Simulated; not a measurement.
# Ge2H5F: molecular dynamics (part 2 of 3)

Ge2H5F; RKS B3LYP/def2-SVP. It belongs to a series of runs on one base structure; here: dynamics from the highest image of the converged band.

Geometry of the input (Å):
```
Ge -0.3449  0.1656  0.2349
Ge 1.1767  -0.0472  2.2273
H  0.2332  -0.5417  3.3533
H  2.3638  -1.0263  2.1495
H  1.6067  1.4077  2.4763
H  1.4035  0.1377  0.2954
H  0.0331  1.1790  -0.8898
F  -0.5359  -1.3809  -0.6045
```

### What the program printed, continued
```
md step   107: t =    53.50 fs  T =  1735.0 K  F+E_penalty+E_count = -115821.13235788 eV  E_kin = 1.345573 eV  conserved = -115819.78678475 eV  (25 SCF iters)
md step   108: t =    54.00 fs  T =  1690.3 K  F+E_penalty+E_count = -115821.09769685 eV  E_kin = 1.310933 eV  conserved = -115819.78676407 eV  (25 SCF iters)
md step   109: t =    54.50 fs  T =  1641.6 K  F+E_penalty+E_count = -115821.05992766 eV  E_kin = 1.273194 eV  conserved = -115819.78673352 eV  (25 SCF iters)
md step   110: t =    55.00 fs  T =  1589.4 K  F+E_penalty+E_count = -115821.01933888 eV  E_kin = 1.232647 eV  conserved = -115819.78669190 eV  (25 SCF iters)
md step   111: t =    55.50 fs  T =  1534.1 K  F+E_penalty+E_count = -115820.97642469 eV  E_kin = 1.189787 eV  conserved = -115819.78663745 eV  (25 SCF iters)
md step   112: t =    56.00 fs  T =  1476.8 K  F+E_penalty+E_count = -115820.93190444 eV  E_kin = 1.145334 eV  conserved = -115819.78657016 eV  (25 SCF iters)
md step   113: t =    56.50 fs  T =  1418.6 K  F+E_penalty+E_count = -115820.88671278 eV  E_kin = 1.100218 eV  conserved = -115819.78649440 eV  (25 SCF iters)
md step   114: t =    57.00 fs  T =  1361.0 K  F+E_penalty+E_count = -115820.84194752 eV  E_kin = 1.055533 eV  conserved = -115819.78641438 eV  (25 SCF iters)
md step   115: t =    57.50 fs  T =  1305.5 K  F+E_penalty+E_count = -115820.79880003 eV  E_kin = 1.012465 eV  conserved = -115819.78633531 eV  (25 SCF iters)
md step   116: t =    58.00 fs  T =  1253.6 K  F+E_penalty+E_count = -115820.75846828 eV  E_kin = 0.972205 eV  conserved = -115819.78626367 eV  (25 SCF iters)
md step   117: t =    58.50 fs  T =  1206.7 K  F+E_penalty+E_count = -115820.72205475 eV  E_kin = 0.935849 eV  conserved = -115819.78620550 eV  (25 SCF iters)
md step   118: t =    59.00 fs  T =  1166.0 K  F+E_penalty+E_count = -115820.69046619 eV  E_kin = 0.904300 eV  conserved = -115819.78616585 eV  (25 SCF iters)
md step   119: t =    59.50 fs  T =  1132.3 K  F+E_penalty+E_count = -115820.66433615 eV  E_kin = 0.878189 eV  conserved = -115819.78614703 eV  (25 SCF iters)
md step   120: t =    60.00 fs  T =  1106.1 K  F+E_penalty+E_count = -115820.64398851 eV  E_kin = 0.857840 eV  conserved = -115819.78614821 eV  (25 SCF iters)
md step   121: t =    60.50 fs  T =  1087.3 K  F+E_penalty+E_count = -115820.62944150 eV  E_kin = 0.843274 eV  conserved = -115819.78616705 eV  (25 SCF iters)
md step   122: t =    61.00 fs  T =  1075.7 K  F+E_penalty+E_count = -115820.62044348 eV  E_kin = 0.834244 eV  conserved = -115819.78619977 eV  (25 SCF iters)
md step   123: t =    61.50 fs  T =  1070.6 K  F+E_penalty+E_count = -115820.61653639 eV  E_kin = 0.830295 eV  conserved = -115819.78624098 eV  (25 SCF iters)
md step   124: t =    62.00 fs  T =  1071.3 K  F+E_penalty+E_count = -115820.61713658 eV  E_kin = 0.830851 eV  conserved = -115819.78628562 eV  (25 SCF iters)
md step   125: t =    62.50 fs  T =  1077.0 K  F+E_penalty+E_count = -115820.62161160 eV  E_kin = 0.835282 eV  conserved = -115819.78632993 eV  (26 SCF iters)
md step   126: t =    63.00 fs  T =  1086.9 K  F+E_penalty+E_count = -115820.62933916 eV  E_kin = 0.842968 eV  conserved = -115819.78637133 eV  (25 SCF iters)
md step   127: t =    63.50 fs  T =  1100.3 K  F+E_penalty+E_count = -115820.63974502 eV  E_kin = 0.853336 eV  conserved = -115819.78640915 eV  (26 SCF iters)
md step   128: t =    64.00 fs  T =  1116.4 K  F+E_penalty+E_count = -115820.65231536 eV  E_kin = 0.865872 eV  conserved = -115819.78644343 eV  (25 SCF iters)
md step   129: t =    64.50 fs  T =  1134.8 K  F+E_penalty+E_count = -115820.66658959 eV  E_kin = 0.880114 eV  conserved = -115819.78647577 eV  (25 SCF iters)
md step   130: t =    65.00 fs  T =  1154.8 K  F+E_penalty+E_count = -115820.68213644 eV  E_kin = 0.895629 eV  conserved = -115819.78650788 eV  (25 SCF iters)
md step   131: t =    65.50 fs  T =  1175.9 K  F+E_penalty+E_count = -115820.69852578 eV  E_kin = 0.911985 eV  conserved = -115819.78654126 eV  (25 SCF iters)
md step   132: t =    66.00 fs  T =  1197.5 K  F+E_penalty+E_count = -115820.71530027 eV  E_kin = 0.928723 eV  conserved = -115819.78657681 eV  (25 SCF iters)
md step   133: t =    66.50 fs  T =  1218.9 K  F+E_penalty+E_count = -115820.73195302 eV  E_kin = 0.945337 eV  conserved = -115819.78661640 eV  (25 SCF iters)
md step   134: t =    67.00 fs  T =  1239.4 K  F+E_penalty+E_count = -115820.74791056 eV  E_kin = 0.961251 eV  conserved = -115819.78665951 eV  (25 SCF iters)
md step   135: t =    67.50 fs  T =  1258.2 K  F+E_penalty+E_count = -115820.76253547 eV  E_kin = 0.975830 eV  conserved = -115819.78670507 eV  (25 SCF iters)
md step   136: t =    68.00 fs  T =  1274.4 K  F+E_penalty+E_count = -115820.77514120 eV  E_kin = 0.988390 eV  conserved = -115819.78675131 eV  (25 SCF iters)
md step   137: t =    68.50 fs  T =  1287.1 K  F+E_penalty+E_count = -115820.78501868 eV  E_kin = 0.998223 eV  conserved = -115819.78679604 eV  (25 SCF iters)
md step   138: t =    69.00 fs  T =  1295.4 K  F+E_penalty+E_count = -115820.79147252 eV  E_kin = 1.004636 eV  conserved = -115819.78683653 eV  (25 SCF iters)
md step   139: t =    69.50 fs  T =  1298.4 K  F+E_penalty+E_count = -115820.79386603 eV  E_kin = 1.006996 eV  conserved = -115819.78686956 eV  (25 SCF iters)
md step   140: t =    70.00 fs  T =  1295.6 K  F+E_penalty+E_count = -115820.79167193 eV  E_kin = 1.004780 eV  conserved = -115819.78689192 eV  (25 SCF iters)
md step   141: t =    70.50 fs  T =  1286.3 K  F+E_penalty+E_count = -115820.78452288 eV  E_kin = 0.997622 eV  conserved = -115819.78690076 eV  (25 SCF iters)
md step   142: t =    71.00 fs  T =  1270.5 K  F+E_penalty+E_count = -115820.77225705 eV  E_kin = 0.985363 eV  conserved = -115819.78689440 eV  (25 SCF iters)
md step   143: t =    71.50 fs  T =  1248.2 K  F+E_penalty+E_count = -115820.75495180 eV  E_kin = 0.968080 eV  conserved = -115819.78687185 eV  (25 SCF iters)
md step   144: t =    72.00 fs  T =  1219.9 K  F+E_penalty+E_count = -115820.73293967 eV  E_kin = 0.946107 eV  conserved = -115819.78683279 eV  (25 SCF iters)
md step   145: t =    72.50 fs  T =  1186.3 K  F+E_penalty+E_count = -115820.70680451 eV  E_kin = 0.920025 eV  conserved = -115819.78677945 eV  (25 SCF iters)
md step   146: t =    73.00 fs  T =  1148.4 K  F+E_penalty+E_count = -115820.67735195 eV  E_kin = 0.890637 eV  conserved = -115819.78671496 eV  (25 SCF iters)
md step   147: t =    73.50 fs  T =  1107.5 K  F+E_penalty+E_count = -115820.64556215 eV  E_kin = 0.858919 eV  conserved = -115819.78664339 eV  (25 SCF iters)
md step   148: t =    74.00 fs  T =  1065.0 K  F+E_penalty+E_count = -115820.61252813 eV  E_kin = 0.825959 eV  conserved = -115819.78656948 eV  (27 SCF iters)
md step   149: t =    74.50 fs  T =  1022.3 K  F+E_penalty+E_count = -115820.57938627 eV  E_kin = 0.792889 eV  conserved = -115819.78649688 eV  (24 SCF iters)
md step   150: t =    75.00 fs  T =   981.0 K  F+E_penalty+E_count = -115820.54725302 eV  E_kin = 0.760824 eV  conserved = -115819.78642928 eV  (25 SCF iters)
md step   151: t =    75.50 fs  T =   942.3 K  F+E_penalty+E_count = -115820.51717075 eV  E_kin = 0.730801 eV  conserved = -115819.78636951 eV  (25 SCF iters)
md step   152: t =    76.00 fs  T =   907.4 K  F+E_penalty+E_count = -115820.49006870 eV  E_kin = 0.703749 eV  conserved = -115819.78631956 eV  (25 SCF iters)
md step   153: t =    76.50 fs  T =   877.4 K  F+E_penalty+E_count = -115820.46673672 eV  E_kin = 0.680457 eV  conserved = -115819.78627938 eV  (25 SCF iters)
md step   154: t =    77.00 fs  T =   853.0 K  F+E_penalty+E_count = -115820.44781582 eV  E_kin = 0.661566 eV  conserved = -115819.78624982 eV  (25 SCF iters)
md step   155: t =    77.50 fs  T =   835.0 K  F+E_penalty+E_count = -115820.43379135 eV  E_kin = 0.647561 eV  conserved = -115819.78623085 eV  (25 SCF iters)
md step   156: t =    78.00 fs  T =   823.6 K  F+E_penalty+E_count = -115820.42499048 eV  E_kin = 0.638767 eV  conserved = -115819.78622315 eV  (25 SCF iters)
md step   157: t =    78.50 fs  T =   819.2 K  F+E_penalty+E_count = -115820.42157528 eV  E_kin = 0.635348 eV  conserved = -115819.78622715 eV  (25 SCF iters)
md step   158: t =    79.00 fs  T =   821.7 K  F+E_penalty+E_count = -115820.42353754 eV  E_kin = 0.637294 eV  conserved = -115819.78624359 eV  (25 SCF iters)
md step   159: t =    79.50 fs  T =   830.9 K  F+E_penalty+E_count = -115820.43069464 eV  E_kin = 0.644423 eV  conserved = -115819.78627126 eV  (25 SCF iters)
md step   160: t =    80.00 fs  T =   846.3 K  F+E_penalty+E_count = -115820.44269787 eV  E_kin = 0.656388 eV  conserved = -115819.78630959 eV  (24 SCF iters)
md step   161: t =    80.50 fs  T =   867.4 K  F+E_penalty+E_count = -115820.45904564 eV  E_kin = 0.672689 eV  conserved = -115819.78635683 eV  (25 SCF iters)
md step   162: t =    81.00 fs  T =   893.2 K  F+E_penalty+E_count = -115820.47910999 eV  E_kin = 0.692699 eV  conserved = -115819.78641052 eV  (25 SCF iters)
md step   163: t =    81.50 fs  T =   922.8 K  F+E_penalty+E_count = -115820.50217324 eV  E_kin = 0.715706 eV  conserved = -115819.78646720 eV  (25 SCF iters)
md step   164: t =    82.00 fs  T =   955.4 K  F+E_penalty+E_count = -115820.52747425 eV  E_kin = 0.740951 eV  conserved = -115819.78652358 eV  (25 SCF iters)
md step   165: t =    82.50 fs  T =   989.8 K  F+E_penalty+E_count = -115820.55425596 eV  E_kin = 0.767677 eV  conserved = -115819.78657887 eV  (25 SCF iters)
md step   166: t =    83.00 fs  T =  1025.3 K  F+E_penalty+E_count = -115820.58179800 eV  E_kin = 0.795170 eV  conserved = -115819.78662786 eV  (25 SCF iters)
md step   167: t =    83.50 fs  T =  1060.9 K  F+E_penalty+E_count = -115820.60946019 eV  E_kin = 0.822790 eV  conserved = -115819.78667037 eV  (25 SCF iters)
md step   168: t =    84.00 fs  T =  1096.0 K  F+E_penalty+E_count = -115820.63670374 eV  E_kin = 0.849999 eV  conserved = -115819.78670495 eV  (25 SCF iters)
md step   169: t =    84.50 fs  T =  1130.0 K  F+E_penalty+E_count = -115820.66310912 eV  E_kin = 0.876377 eV  conserved = -115819.78673230 eV  (25 SCF iters)
md step   170: t =    85.00 fs  T =  1162.5 K  F+E_penalty+E_count = -115820.68837351 eV  E_kin = 0.901622 eV  conserved = -115819.78675173 eV  (27 SCF iters)
md step   171: t =    85.50 fs  T =  1193.4 K  F+E_penalty+E_count = -115820.71231019 eV  E_kin = 0.925547 eV  conserved = -115819.78676343 eV  (25 SCF iters)
md step   172: t =    86.00 fs  T =  1222.4 K  F+E_penalty+E_count = -115820.73484322 eV  E_kin = 0.948074 eV  conserved = -115819.78676916 eV  (25 SCF iters)
md step   173: t =    86.50 fs  T =  1249.7 K  F+E_penalty+E_count = -115820.75599036 eV  E_kin = 0.969221 eV  conserved = -115819.78676934 eV  (25 SCF iters)
md step   174: t =    87.00 fs  T =  1275.3 K  F+E_penalty+E_count = -115820.77584604 eV  E_kin = 0.989081 eV  conserved = -115819.78676524 eV  (25 SCF iters)
md step   175: t =    87.50 fs  T =  1299.4 K  F+E_penalty+E_count = -115820.79455891 eV  E_kin = 1.007801 eV  conserved = -115819.78675819 eV  (25 SCF iters)
md step   176: t =    88.00 fs  T =  1322.3 K  F+E_penalty+E_count = -115820.81230211 eV  E_kin = 1.025550 eV  conserved = -115819.78675164 eV  (25 SCF iters)
md step   177: t =    88.50 fs  T =  1344.2 K  F+E_penalty+E_count = -115820.82922749 eV  E_kin = 1.042480 eV  conserved = -115819.78674748 eV  (25 SCF iters)
md step   178: t =    89.00 fs  T =  1365.0 K  F+E_penalty+E_count = -115820.84542538 eV  E_kin = 1.058677 eV  conserved = -115819.78674840 eV  (25 SCF iters)
md step   179: t =    89.50 fs  T =  1385.0 K  F+E_penalty+E_count = -115820.86088308 eV  E_kin = 1.074126 eV  conserved = -115819.78675676 eV  (25 SCF iters)
md step   180: t =    90.00 fs  T =  1403.7 K  F+E_penalty+E_count = -115820.87544881 eV  E_kin = 1.088675 eV  conserved = -115819.78677388 eV  (25 SCF iters)
md step   181: t =    90.50 fs  T =  1420.9 K  F+E_penalty+E_count = -115820.88881591 eV  E_kin = 1.102018 eV  conserved = -115819.78679816 eV  (25 SCF iters)
md step   182: t =    91.00 fs  T =  1436.0 K  F+E_penalty+E_count = -115820.90054331 eV  E_kin = 1.113716 eV  conserved = -115819.78682702 eV  (25 SCF iters)
md step   183: t =    91.50 fs  T =  1448.3 K  F+E_penalty+E_count = -115820.91010138 eV  E_kin = 1.123245 eV  conserved = -115819.78685598 eV  (24 SCF iters)
md step   184: t =    92.00 fs  T =  1457.1 K  F+E_penalty+E_count = -115820.91694232 eV  E_kin = 1.130063 eV  conserved = -115819.78687958 eV  (25 SCF iters)
md step   185: t =    92.50 fs  T =  1461.8 K  F+E_penalty+E_count = -115820.92058492 eV  E_kin = 1.133692 eV  conserved = -115819.78689259 eV  (25 SCF iters)
md step   186: t =    93.00 fs  T =  1461.9 K  F+E_penalty+E_count = -115820.92069700 eV  E_kin = 1.133806 eV  conserved = -115819.78689135 eV  (25 SCF iters)
md step   187: t =    93.50 fs  T =  1457.4 K  F+E_penalty+E_count = -115820.91716174 eV  E_kin = 1.130289 eV  conserved = -115819.78687260 eV  (25 SCF iters)
md step   188: t =    94.00 fs  T =  1448.4 K  F+E_penalty+E_count = -115820.91012535 eV  E_kin = 1.123292 eV  conserved = -115819.78683377 eV  (24 SCF iters)
md step   189: t =    94.50 fs  T =  1435.4 K  F+E_penalty+E_count = -115820.90002192 eV  E_kin = 1.113241 eV  conserved = -115819.78678052 eV  (24 SCF iters)
md step   190: t =    95.00 fs  T =  1419.4 K  F+E_penalty+E_count = -115820.88754336 eV  E_kin = 1.100831 eV  conserved = -115819.78671201 eV  (25 SCF iters)
md step   191: t =    95.50 fs  T =  1401.5 K  F+E_penalty+E_count = -115820.87361432 eV  E_kin = 1.086981 eV  conserved = -115819.78663282 eV  (25 SCF iters)
md step   192: t =    96.00 fs  T =  1383.2 K  F+E_penalty+E_count = -115820.85933378 eV  E_kin = 1.072787 eV  conserved = -115819.78654689 eV  (26 SCF iters)
md step   193: t =    96.50 fs  T =  1366.0 K  F+E_penalty+E_count = -115820.84590829 eV  E_kin = 1.059448 eV  conserved = -115819.78645989 eV  (25 SCF iters)
md step   194: t =    97.00 fs  T =  1351.5 K  F+E_penalty+E_count = -115820.83457086 eV  E_kin = 1.048192 eV  conserved = -115819.78637868 eV  (25 SCF iters)
md step   195: t =    97.50 fs  T =  1341.2 K  F+E_penalty+E_count = -115820.82649257 eV  E_kin = 1.040186 eV  conserved = -115819.78630679 eV  (25 SCF iters)
md step   196: t =    98.00 fs  T =  1336.4 K  F+E_penalty+E_count = -115820.82270586 eV  E_kin = 1.036456 eV  conserved = -115819.78624938 eV  (25 SCF iters)
md step   197: t =    98.50 fs  T =  1338.2 K  F+E_penalty+E_count = -115820.82402726 eV  E_kin = 1.037817 eV  conserved = -115819.78621062 eV  (24 SCF iters)
md step   198: t =    99.00 fs  T =  1347.2 K  F+E_penalty+E_count = -115820.83099584 eV  E_kin = 1.044803 eV  conserved = -115819.78619289 eV  (25 SCF iters)
md step   199: t =    99.50 fs  T =  1363.7 K  F+E_penalty+E_count = -115820.84383317 eV  E_kin = 1.057636 eV  conserved = -115819.78619687 eV  (25 SCF iters)
these checks for a lower state are left out or cut short: starts, cluster_reference, orbital_swaps, neighbouring_geometries, increment
1093 factors; integrals over basis functions are off by at most 5.2e-4 eV
mean field -115820.86242763 eV, -4256.3381880152 hartree, gradient 7.3e-5 eV, S^2 0.000000; 0 other end points of the search recorded, 0 dependent functions left out
the calculation of the forces begins
reference -115820.86268498 eV, -4256.3381974727 hartree; 39, 39 occupied and 64, 64 virtual orbitals, 1093 factors
1093 factors; integrals over basis functions are off by at most 5.2e-4 eV
mean field evaluation 1216: about -115818.4297 eV, gradient 4.0e1 eV
mean field -115820.86242763 eV, -4256.3381880152 hartree, gradient 7.3e-5 eV, S^2 0.000000; 1 other end points of the search recorded, 0 dependent functions left out
the calculation of the forces begins
reference -115820.86268498 eV, -4256.3381974727 hartree; 39, 39 occupied and 64, 64 virtual orbitals, 1093 factors
md step   200: t =   100.00 fs  T =  1387.6 K  F+E_penalty+E_count = -115820.86242763 eV  E_kin = 1.076205 eV  conserved = -115819.78622214 eV  (25 SCF iters)
```

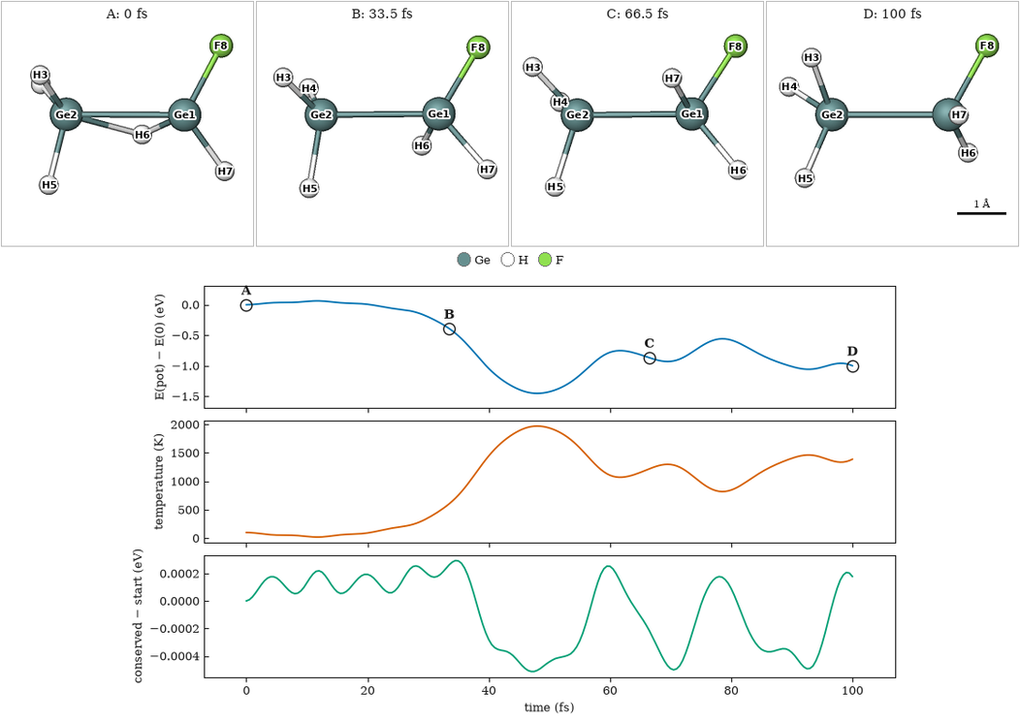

Frames of the molecular dynamics (ball-and-stick, seen at a tilt) above the curves, on which the letters mark them. The trajectory kept here has 201 frames over 100 fs. The temperature starts at 100 K, ranges from 20 to 1971 K and averages 1262 K over the second half. The potential energy ends 0.998 eV below its first value. The conserved quantity stays within 0.00081 eV. After an unweighted best fit of the last frame on the first, the root-mean-square displacement is 0.77 Å, and H7 has moved furthest (1.33 Å).

```
Total energy: -115820.86268498 eV, -4256.3381974727 hartree
Atom 0 at    -0.255373     0.174190     0.199634 Å, force     1.202575    -1.522432     0.134727 eV/Å
Atom 1 at     1.154905    -0.050871     2.233046 Å, force    -1.502709    -0.676072     1.607576 eV/Å
Atom 2 at     0.080263    -0.753055     3.228705 Å, force     0.339868     0.715332    -0.354053 eV/Å
Atom 3 at     2.251864    -1.066290     2.660752 Å, force     0.321078     0.357715    -0.761436 eV/Å
Atom 4 at     1.407343     1.398904     2.793607 Å, force     0.082114    -0.420779    -0.159828 eV/Å
Atom 5 at     0.869951     0.414877    -0.807541 Å, force    -0.374251     1.182197    -0.540358 eV/Å
Atom 6 at    -1.593232     0.808035     0.653705 Å, force     0.306400     0.272783    -0.468553 eV/Å
Atom 7 at    -0.655842    -1.380896    -0.552395 Å, force    -0.375076     0.091257     0.541926 eV/Å
Dipole moment:     0.053863     0.491419    -0.009911 e Å
```

### Trajectory as extended XYZ (Å, eV, eV/Å), 25 of the 201 frames kept, from step=0 to step=200
```
8
Properties=species:S:1:pos:R:3:forces:R:3 step=0 time_fs=0.0 energy=-115819.86396 temperature=100.0
Ge   -0.3449    0.1656    0.2349   -0.0016  -0.0024  -0.0008
Ge    1.1767   -0.0472    2.2273    0.0010  -0.0009  -0.0006
H     0.2332   -0.5417    3.3533   -0.0002  -0.0003   0.0015
H     2.3638   -1.0263    2.1495   -0.0007   0.0007   0.0003
H     1.6067    1.4077    2.4763   -0.0004  -0.0007  -0.0007
H     1.4035    0.1377    0.2954    0.0010   0.0007   0.0001
H     0.0331    1.1790   -0.8898    0.0005   0.0010  -0.0013
F    -0.5359   -1.3809   -0.6045    0.0003   0.0019   0.0015
8
Properties=species:S:1:pos:R:3:forces:R:3 step=8 time_fs=4.0 energy=-115819.83333 temperature=60.7
Ge   -0.3430    0.1674    0.2364    0.0301  -0.5227   0.0021
Ge    1.1775   -0.0463    2.2274   -0.1562   0.3041   0.4351
H     0.1934   -0.5364    3.3596    0.3034   0.0943  -0.2602
H     2.3696   -1.0246    2.1677   -0.0433   0.0136   0.0217
H     1.6147    1.4355    2.5118   -0.1485  -0.4889  -0.1620
H     1.4252    0.0929    0.3076   -0.1402   0.1231  -0.0759
H    -0.0416    1.2033   -0.8728    0.1132   0.0613  -0.1551
F    -0.5424   -1.3919   -0.6155    0.0416   0.4152   0.1943
8
Properties=species:S:1:pos:R:3:forces:R:3 step=17 time_fs=8.5 energy=-115819.82180 temperature=45.7
Ge   -0.3407    0.1682    0.2380    0.0112  -0.6603  -0.2693
Ge    1.1780   -0.0447    2.2286   -0.1649  -0.1410   0.1523
H     0.1952   -0.5177    3.3287    0.0490  -0.0753   0.0575
H     2.3692   -1.0210    2.1910   -0.0164  -0.0207  -0.0256
H     1.6022    1.3960    2.5251    0.0367   0.1330  -0.1135
H     1.4258    0.0647    0.3070   -0.1330   0.1893  -0.1459
H    -0.1060    1.2369   -0.8765    0.1375  -0.1371   0.0026
F    -0.5492   -1.4002   -0.6260    0.0799   0.7122   0.3420
```

Time and hardware: the B3LYP/def2-SVP dynamics run behind this (8 atoms in its input) took 7.2 min on 2 threads of Arm Neoverse V2, with a peak memory of 0.24 GiB. Launch command: `dft run input.yaml --threads 2 --pin off --max-ram 3072MiB --backend cpu --events-out ev --progress --plain --runs-dir out`. The host was shared with other jobs. The program was a development build.
